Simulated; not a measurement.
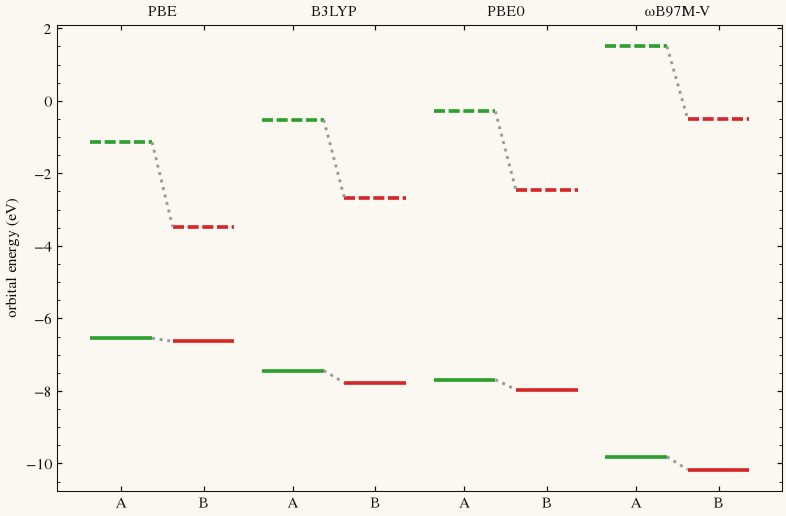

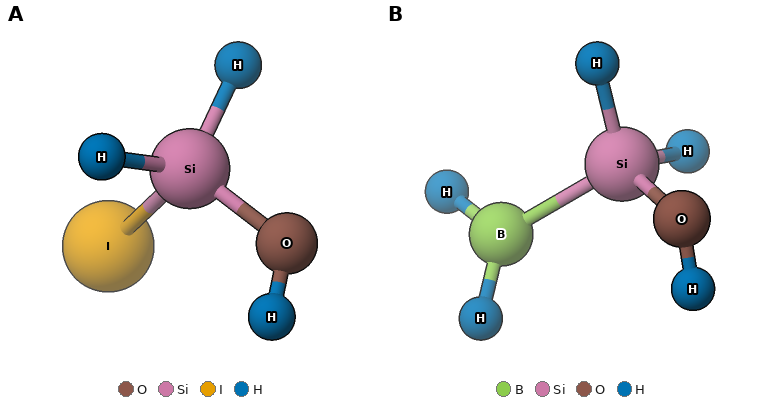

One change: A, SiH₃OI (SMILES O[SiH2]I), becomes B, BSiH₅O (SMILES B[SiH2]O). I on Si is replaced by BH₂. HOMO (solid) and LUMO (dashed) computed in def2-TZVPP at PBE0-D4/def2-TZVP geometries, both minima by their frequencies, gas phase. Empty levels above zero depend strongly on the basis.

Question: What does the change do to HOMO and LUMO?

Answer: PBE: the HOMO falls by 0.09 eV, the LUMO falls by 2.33 eV, and the separation goes from 5.40 to 3.16 eV. B3LYP: the HOMO falls by 0.33 eV, the LUMO falls by 2.15 eV, and the separation goes from 6.92 to 5.10 eV. PBE0: the HOMO falls by 0.27 eV, the LUMO falls by 2.17 eV, and the separation goes from 7.40 to 5.50 eV. ωB97M-V: the HOMO falls by 0.35 eV, the LUMO falls by 2.00 eV, and the separation goes from 11.32 to 9.67 eV.

Question: Do the functionals agree on the effect?

Answer: They agree on the direction for both levels; the HOMO shift lies between −0.35 and −0.09 eV and the LUMO shift between −2.33 and −2.00 eV, while the separations themselves differ by up to 6.5 eV between functionals.

Known limits of this run: core potentials past krypton; spin-orbit coupling is left out, and with I it can shift these values.
